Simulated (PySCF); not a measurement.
Geometry relaxation, with input and output: LiF

- system: LiF, SMILES [Li][F]
- method: B3LYP/6-31G*, RKS (PySCF 2.14.0)

The geometry comes from this level: PBE0-D4/def2-TZVP symmetrised. Figures and captions count atoms from 1; the log counts them from 0 in places.

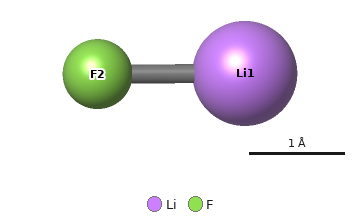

Fig. 1: The input geometry (ball-and-stick view, seen on its broad side; atoms are numbered from 1 in the order of the input). Sticks mark near contacts. Bond lengths as drawn: F–Li 1.56 Å.

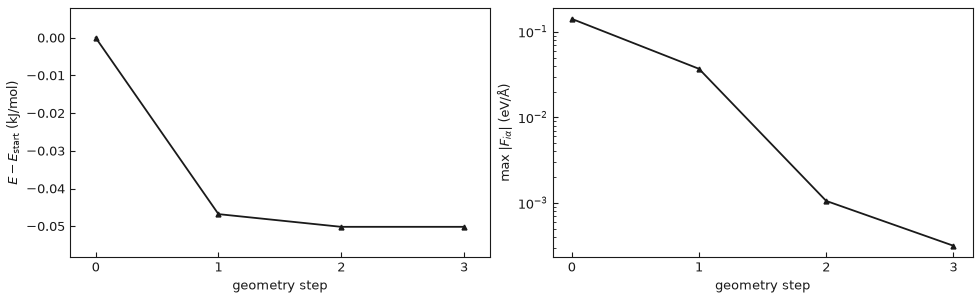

Fig. 2: Progress of the relaxation, step by step (steps are counted from 0). No atom moves by more than 0.005 Å after the best rigid fit. Among the contacts that change: Li1–F2 1.560 → 1.552 Å. The energy falls by 0.05 kJ/mol in 3 geometry steps. The largest force component goes from 0.14 to 0.00032 eV/Å. (Atoms are counted from 1 in the order of the input.)

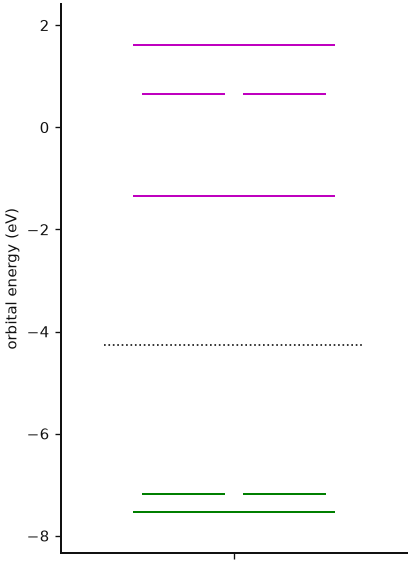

Fig. 3: Orbital energies near the frontier; the dotted line parts filled from empty levels, and levels within 0.02 eV of each other stand side by side. Highest filled −7.18 eV, lowest empty −1.34 eV, 5.84 eV apart.

The input that produced these results follows, with the program's output.

### The input (input.py)
```python
from pyscf import gto, dft, symm
from pyscf.hessian import thermo
from pyscf.geomopt.geometric_solver import kernel as optimise

system = gto.M(
    atom='''
Li     0.000000     0.000000    -1.473675
F      0.000000     0.000000     1.473675
''',
    basis='6-31g*',
    verbose=3,
    max_memory=1860,
    unit='bohr',
    charge=0,
)

mf = dft.RKS(system)
mf.xc = 'b3lyp'
mf.grids.level = 4
mf.conv_tol = 1e-10
converged, mol_eq = optimise(mf, maxsteps=80)
print('converged:', converged)
print(mol_eq.tostring())

mf.reset(mol_eq)
system = mol_eq
mf.kernel()
e_final = mf.e_tot
print(f'total energy: {e_final:.8f} hartree')
hess = mf.Hessian().kernel()
modes = thermo.harmonic_analysis(system, hess)
thermo.dump_normal_mode(system, modes)
symm.geom.TOLERANCE = 1e-3  # for the symmetry number
th = thermo.thermo(mf, modes['freq_au'], 298.15, 101325)
thermo.dump_thermo(system, th)
```

Command:
```bash
OMP_NUM_THREADS=1 python input.py
```

### Log
```
#|     Arguments passed to driver run_optimizer():      |#
customengine              <pyscf.geomopt.geometric_solver.PySCFEngine object>
maxiter                   80
----------------------------------------------------------
Custom engine selected.
Bonds will be generated from interatomic distances less than 1.20 times sum of covalent radii
6 internal coordinates being used (instead of 6 Cartesians)
Internal coordinate system (atoms numbered from 1):
Distance 1-2
Translation-X 1-2
Translation-Y 1-2
Translation-Z 1-2
Rotation-A 1-2
Rotation-B 1-2
Rotation-C 1-2
<class 'geometric.internal.Distance'> : 1
<class 'geometric.internal.TranslationX'> : 1
<class 'geometric.internal.TranslationY'> : 1
<class 'geometric.internal.TranslationZ'> : 1
<class 'geometric.internal.RotationA'> : 1
<class 'geometric.internal.RotationB'> : 1
<class 'geometric.internal.RotationC'> : 1
> ===== Optimization Info: ====
> Job type: Energy minimization
> Maximum number of optimization cycles: 80
> Initial / maximum trust radius (Angstrom): 0.100 / 0.300
> Convergence Criteria:
> Will converge when all 5 criteria are reached:
>  |Delta-E| < 1.00e-06
>  RMS-Grad  < 3.00e-04
>  Max-Grad  < 4.50e-04
>  RMS-Disp  < 1.20e-03
>  Max-Disp  < 1.80e-03
> === End Optimization Info ===

Geometry optimization cycle 1
Cartesian coordinates (Angstrom)
 Atom        New coordinates             dX        dY        dZ
  Li   0.000000   0.000000  -0.779835    0.000000  0.000000  0.000000
   F   0.000000   0.000000   0.779835    0.000000  0.000000  0.000000
converged SCF energy = -107.416726083938
--------------- RKS_Scanner gradients ---------------
         x                y                z
0 Li    -0.0000000000     0.0000000000    -0.0027508721
1 F     0.0000000000     0.0000000000     0.0027413859
----------------------------------------------
cycle 1: E = -107.416726084  dE = -107.417  norm(grad) = 0.00388362
Step    0 : Gradient = 2.746e-03/2.751e-03 (rms/max) Energy = -107.4167260839
Hessian Eigenvalues: 5.00000e-02 5.00000e-02 5.00000e-02 ... 5.00000e-02 5.00000e-02 2.68451e-01

Geometry optimization cycle 2
Cartesian coordinates (Angstrom)
 Atom        New coordinates             dX        dY        dZ
  Li   0.000000  -0.000000  -0.777028    0.000000 -0.000000  0.002807
   F  -0.000000  -0.000000   0.777229   -0.000000 -0.000000 -0.002606
converged SCF energy = -107.41674390636
--------------- RKS_Scanner gradients ---------------
         x                y                z
0 Li     0.0000000000    -0.0000000000    -0.0007178670
1 F     0.0000000000    -0.0000000000     0.0007073057
----------------------------------------------
cycle 2: E = -107.416743906  dE = -1.78224e-05  norm(grad) = 0.00100778
Step    1 : Displace = 2.707e-03/2.707e-03 (rms/max) Trust = 1.000e-01 (=) Grad = 7.126e-04/7.179e-04 (rms/max) E (change) = -107.4167439064 (-1.782e-05) Quality = 1.269
Hessian Eigenvalues: 4.99897e-02 5.00000e-02 5.00000e-02 ... 5.00000e-02 5.00000e-02 1.98818e-01

Geometry optimization cycle 3
Cartesian coordinates (Angstrom)
 Atom        New coordinates             dX        dY        dZ
  Li   0.000000  -0.000000  -0.775929    0.000000  0.000000  0.001100
   F  -0.000000   0.000000   0.776431   -0.000000  0.000000 -0.000798
converged SCF energy = -107.416745190864
--------------- RKS_Scanner gradients ---------------
         x                y                z
0 Li     0.0000000000    -0.0000000000     0.0000097174
1 F    -0.0000000000     0.0000000000    -0.0000205834
----------------------------------------------
cycle 3: E = -107.416745191  dE = -1.2845e-06  norm(grad) = 2.27619e-05
Step    2 : Displace = 9.487e-04/9.487e-04 (rms/max) Trust = 1.414e-01 (+) Grad = 1.610e-05/2.058e-05 (rms/max) E (change) = -107.4167451909 (-1.285e-06) Quality = 1.004
Hessian Eigenvalues: 4.98459e-02 5.00000e-02 5.00000e-02 ... 5.00000e-02 5.00000e-02 2.03384e-01

Geometry optimization cycle 4
Cartesian coordinates (Angstrom)
 Atom        New coordinates             dX        dY        dZ
  Li   0.000000   0.000000  -0.775835   -0.000000  0.000000  0.000093
   F  -0.000000  -0.000000   0.776562    0.000000 -0.000000  0.000131
converged SCF energy = -107.416745190777
--------------- RKS_Scanner gradients ---------------
         x                y                z
0 Li    -0.0000000000    -0.0000000000    -0.0000046976
1 F    -0.0000000000     0.0000000000    -0.0000061627
----------------------------------------------
cycle 4: E = -107.416745191  dE = 8.64304e-11  norm(grad) = 7.74893e-06
Step    3 : Displace = 1.860e-05/1.860e-05 (rms/max) Trust = 2.000e-01 (+) Grad = 5.479e-06/6.163e-06 (rms/max) E (change) = -107.4167451908 (+8.643e-11) Quality = -0.051
Hessian Eigenvalues: 4.98459e-02 5.00000e-02 5.00000e-02 ... 5.00000e-02 5.00000e-02 2.03384e-01
Converged! =D

converged: True
Li          0.00000000        0.00000000       -0.77583502
F          -0.00000000       -0.00000000        0.77656191
converged SCF energy = -107.416745190778
total energy: -107.41674519 hartree
Mode                                 0
Irrep
Freq [cm^-1]                     1030.0311
Reduced mass [au]                   8.3596
Force const [Dyne/A]                5.2256
Char temp [K]                    1481.9855
Normal mode                   x     y     z
       0  Li                 0.00  0.00 -0.32
       1   F                -0.00 -0.00  0.12
temperature 298.1500 [K]
pressure 101325.00 [Pa]
Rotational constants [GHz] inf 41.25516 41.25516
Symmetry number 1
Zero-point energy (ZPE) 0.00235 [Eh]   6160.954 [J/mol]
                           tot       elec      trans        rot        vib
Entropy [J/mol/K]       199.704      0.000    149.350     50.008      0.347
Cv [J/mol/K]             22.232      0.000     12.472      8.314      1.445
Cp [J/mol/K]             30.546      0.000     20.786      8.314      1.445
Internal energy [J/mol]                      3718.434   2478.956   6247.053
Internal energy [Eh]   -107.41201  -107.41675
Enthalpy [J/mol]                             6197.391   2478.956   6247.053
Enthalpy [Eh]          -107.41106
Gibbs free energy [J/mol]                  -38331.374 -12430.805   6143.693
Gibbs free energy [Eh] -107.43374
```

### Trajectory as extended XYZ (Å, eV, eV/Å), 4 frames, from step=0 to step=3
```
2
Properties=species:S:1:pos:R:3:forces:R:3 step=0 energy=-2922.95802
Li    0.0000    0.0000   -0.7798    0.0000   0.0000   0.1415
F     0.0000    0.0000    0.7798    0.0000   0.0000  -0.1410
2
Properties=species:S:1:pos:R:3:forces:R:3 step=1 energy=-2922.95851
Li    0.0000    0.0000   -0.7770    0.0000   0.0000   0.0369
F     0.0000    0.0000    0.7772    0.0000   0.0000  -0.0364
2
Properties=species:S:1:pos:R:3:forces:R:3 step=2 energy=-2922.95854
Li    0.0000    0.0000   -0.7759    0.0000   0.0000  -0.0005
F     0.0000    0.0000    0.7764    0.0000   0.0000   0.0011
2
Properties=species:S:1:pos:R:3:forces:R:3 step=3 energy=-2922.95854
Li    0.0000    0.0000   -0.7758    0.0000   0.0000   0.0002
F     0.0000    0.0000    0.7766    0.0000   0.0000   0.0003
```

### Results in brief

```json
{"quantity": "outcome", "value": "converged"}
{"quantity": "total energy", "value": "−107.416745 hartree"}
{"quantity": "basis functions", "value": "28"}
{"quantity": "HOMO", "value": "−7.18 eV"}
{"quantity": "LUMO", "value": "−1.34 eV"}
{"quantity": "zero-point energy", "value": "0.002347 hartree"}
{"quantity": "dipole moment", "value": "5.58 D"}
{"quantity": "wavenumbers, lowest and highest", "value": "1030 cm⁻¹"}
{"quantity": "hardware", "value": "1 thread of Arm Neoverse V2, 24 GiB of memory available, shared host"}
{"quantity": "wall time", "value": "7.5 s"}
{"quantity": "peak memory", "value": "0.43 GiB"}
```
